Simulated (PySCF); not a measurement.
# C2H3BF− (SMILES C#C[BH2-]F): levels of theory compared

Aim: a comparison of 5 runs (B3LYP/6-31G*, PBE0/def2-SVP, BLYP/def2-SVPD, B2PLYP/cc-pVTZ) of C2H3BF−. Input form: a Python script.

The results are computed with PySCF 2.14.0.

## Step 1: The structure to begin with

C2H3BF−: 7 atoms, total charge -1, spin state singlet. As SMILES, `C#C[BH2-]F`. The coordinates come from a GFN2-xTB relaxation.

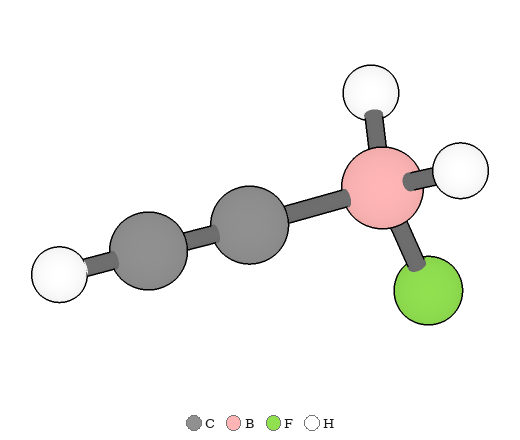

The structure, seen from a chosen angle (carbon grey, boron pink, fluorine green, hydrogen white).

## Step 2: Energy and gradient at B3LYP/6-31G(d) (spherical functions) (run 1)

The input, job.py:

```python
from pyscf import gto, dft

system = gto.M(
    atom=[
    ('C', (-1.187890, 1.129420, -0.749220)),
    ('C', (-0.389280, 0.381270, -0.248580)),
    ('B', (0.683210, -0.571370, 0.416930)),
    ('F', (0.184850, -1.935810, 0.437620)),
    ('H', (-1.897590, 1.778800, -1.193510)),
    ('H', (0.887120, -0.225400, 1.576110)),
    ('H', (1.719590, -0.556920, -0.239360)),
],
    max_memory=1860,
    charge=-1,
    verbose=3,
    basis='6-31g*',
    spin=0,
)

mf = dft.RKS(system)
mf.xc = 'b3lyp'
mf.conv_tol = 1e-10
mf.grids.level = 5
mf.kernel()
if not mf.converged:
    mf = mf.newton().run(mf.mo_coeff, mf.mo_occ)

e_tot = mf.e_tot
print('E = %.10f Eh' % e_tot)
grad = mf.nuc_grad_method().kernel()
mf.analyze()
```

Launch:

```bash
$ OMP_NUM_THREADS=1 python job.py
```

Log:

```text
converged SCF energy = -202.714906402272
[... 17 lines left out ...]
MO #6   energy= -0.529071029273166 occ= 2
[... 7 lines left out ...]
MO #14  energy= -0.0668872636318278 occ= 2
[... 7 lines left out ...]
MO #22  energy= 0.481773802864996  occ= 0
[... 7 lines left out ...]
MO #30  energy= 0.926220242964976  occ= 0
[... 7 lines left out ...]
MO #38  energy= 1.43693460317635   occ= 0
[... 7 lines left out ...]
MO #46  energy= 1.86580391091855   occ= 0
[... 7 lines left out ...]
MO #54  energy= 2.21966914119257   occ= 0
[... 7 lines left out ...]
MO #62  energy= 3.53462284259125   occ= 0
[... 9 lines left out ...]
WARN: System has nonzero charge -1; the dipole moment is origin-dependent.
Location of origin: [0. 0. 0.]

Dipole moment(X, Y, Z, Debye): -1.53071,  2.67613, -1.19077
```

Run time: 16 s. Hardware: 1 thread of Intel Xeon at 2.70GHz, shared host; peak memory 0.62 GiB.

## Step 3: Energy and gradient at B3LYP/6-31G(d) (Cartesian functions) (run 2)

The input, start.xyz:

```xyz
7

C     -1.187890     1.129420    -0.749220
C     -0.389280     0.381270    -0.248580
B      0.683210    -0.571370     0.416930
F      0.184850    -1.935810     0.437620
H     -1.897590     1.778800    -1.193510
H      0.887120    -0.225400     1.576110
H      1.719590    -0.556920    -0.239360
```

The input, calc.py:

```python
import pyscf.grad
from pyscf import gto, dft

mol = gto.Mole()
mol.atom = 'start.xyz'
mol.spin = 0
mol.cart = True
mol.basis = '6-31g*'
mol.verbose = 3
mol.max_memory = 1860
mol.charge = -1
mol.build()

calc0 = dft.RKS(mol)
calc0.xc = 'b3lyp'
calc0.grids.level = 5
calc0.conv_tol = 1e-10
calc0.kernel()
if not calc0.converged:
    calc0 = calc0.newton().run(calc0.mo_coeff, calc0.mo_occ)

e_tot = calc0.e_tot
print('E(%s) = %.9f' % ('B3LYP', e_tot))
grad = calc0.Gradients().kernel()
calc0.analyze()
```

Launch:

```bash
$ OMP_NUM_THREADS=1 python calc.py
```

Log:

```text
converged SCF energy = -202.71840721571
[... 13 lines left out ...]
MO #2   energy= -9.96558507576109  occ= 2
[... 7 lines left out ...]
MO #10  energy= -0.170716393404505 occ= 2
[... 7 lines left out ...]
MO #18  energy= 0.286308842137055  occ= 0
[... 7 lines left out ...]
MO #26  energy= 0.719838229524335  occ= 0
[... 7 lines left out ...]
MO #34  energy= 1.09490938137239   occ= 0
[... 7 lines left out ...]
MO #42  energy= 1.63824066294439   occ= 0
[... 7 lines left out ...]
MO #50  energy= 2.0183065461274    occ= 0
[... 7 lines left out ...]
MO #58  energy= 2.74083130552956   occ= 0
[... 7 lines left out ...]
MO #66  energy= 4.71292898116165   occ= 0
[... 9 lines left out ...]
WARN: System has nonzero charge -1; the dipole moment is origin-dependent.
Location of origin: [0. 0. 0.]

Dipole moment(X, Y, Z, Debye): -1.53109,  2.67721, -1.19115
```

Wall time 18 s (1 thread of Intel Xeon at 2.70GHz, shared host); peak memory 0.68 GiB.

## Step 4: Energy and gradient at PBE0/def2-SVP (run 3)

start.xyz is that of step 3.

The input, run.py:

```python
from pyscf import gto, dft

mol = gto.M(
    atom='start.xyz',
    charge=-1,
    verbose=4,
    spin=0,
    max_memory=1860,
    basis='def2-svp',
)

mf = dft.RKS(mol)
mf.xc = 'pbe0'
mf.grids.level = 5
mf.conv_tol = 1e-10
mf.kernel()
if not mf.converged:
    mf = mf.newton().run(mf.mo_coeff, mf.mo_occ)

e_final = mf.e_tot
print(f'total energy: {e_final:.8f} hartree')
grad = mf.nuc_grad_method().kernel()
dip = mf.dip_moment()
pop, q = mf.mulliken_pop()
```

Launch:

```bash
$ OMP_NUM_THREADS=1 python run.py
```

Log:

```text
PySCF version 2.14.0

[... 74 lines left out ...]
converged SCF energy = -202.339809870419
total energy: -202.33980987 hartree
[... 15 lines left out ...]
WARN: System has nonzero charge -1; the dipole moment is origin-dependent.
[... 2 lines left out ...]
Dipole moment(X, Y, Z, Debye): -1.47502,  2.72477, -1.17385
[... 79 lines left out ...]
charge of    6H =     -0.21254
```

It took 21 s on 1 thread of Intel Xeon at 2.70GHz, shared host; peak memory 0.72 GiB.

Run 4 isn't shown in full; the table further down has it.

## Step 5: A single-point energy at B2PLYP/cc-pVTZ (run 5)

The input, job.py:

```python
from pyscf import gto, dft, mp

mol = gto.M(
    atom='''
C     -1.187890     1.129420    -0.749220
C     -0.389280     0.381270    -0.248580
B      0.683210    -0.571370     0.416930
F      0.184850    -1.935810     0.437620
H     -1.897590     1.778800    -1.193510
H      0.887120    -0.225400     1.576110
H      1.719590    -0.556920    -0.239360
''',
    max_memory=1860,
    basis='cc-pvtz',
    verbose=4,
    charge=-1,
)

mf = dft.RKS(mol)
mf.xc = '0.53*HF + 0.47*B88, 0.73*LYP'
mf.grids.level = 5
mf.conv_tol = 1e-10
mf.kernel()
if not mf.converged:
    mf = mf.newton().run(mf.mo_coeff, mf.mo_occ)

pt = mp.MP2(mf, frozen=4).run()
e_final = mf.e_tot + 0.27 * pt.e_corr
print('PT2 part  %.8f' % (0.27 * pt.e_corr))
print(f'total energy: {e_final:.8f} hartree')
dip = mf.dip_moment()
pop, q = mf.mulliken_pop()
```

Launch:

```bash
$ OMP_NUM_THREADS=1 python job.py
```

Log:

```text
PySCF version 2.14.0

[... 79 lines left out ...]
converged SCF energy = -202.43669298129
[... 9 lines left out ...]
total energy: -202.66149152 hartree
[... 1 line left out ...]
WARN: System has nonzero charge -1; the dipole moment is origin-dependent.
[... 2 lines left out ...]
Dipole moment(X, Y, Z, Debye): -1.49257,  2.92629, -1.21858
[... 170 lines left out ...]
charge of    6H =     -0.22304
```

Run time: 45 s. Hardware: 1 thread of Intel Xeon at 2.70GHz, shared host; peak memory 1.2 GiB.

## Step 6: All runs side by side

| run | level | Cartesian functions | task | energy (Eh) | HOMO energy (eV) | LUMO energy (eV) | HOMO–LUMO gap (eV) | wall time |
| --- | --- | --- | --- | --- | --- | --- | --- | --- |
| 1 | B3LYP/6-31G* (spherical functions) | no | gradient | -202.714906 | -0.91 | 6.82 | 7.73 | 16 s |
| 2 | B3LYP/6-31G* (Cartesian functions) | yes | gradient | -202.718407 | -0.91 | 6.82 | 7.73 | 18 s |
| 3 | PBE0/def2-SVP | no | gradient | -202.339810 | -1.48 | 6.47 | 7.95 | 21 s |
| 4 | BLYP/def2-SVPD | no | gradient | -202.538250 | -0.49 | 4.12 | 4.61 | 36 s |
| 5 | B2PLYP/cc-pVTZ | no | energy | -202.661492 | -2.90 | 6.42 | 9.32 | 45 s |

## Step 7: Results

| quantity | value |
| --- | --- |
| run 5: total energy | -202.66149 Eh |
| run 5: HOMO energy (SCF part's orbitals) | -2.90 eV |
| run 5: LUMO energy (SCF part's orbitals) | 6.42 eV |
| run 5: HOMO–LUMO gap (to an unbound level, set by the basis) | 9.32 eV |

What this shows: The HOMO–LUMO gap runs from 4.61 eV (BLYP/def2-SVPD) to 9.32 eV (B2PLYP/cc-pVTZ). The two ends differ in method and basis. The empty levels of an anion lie above zero and hang on the basis. A double hybrid's value is that of its SCF part. Totals of different functionals can't be ranked against each other. All runs together took 2.3 min, the longest 45 s.
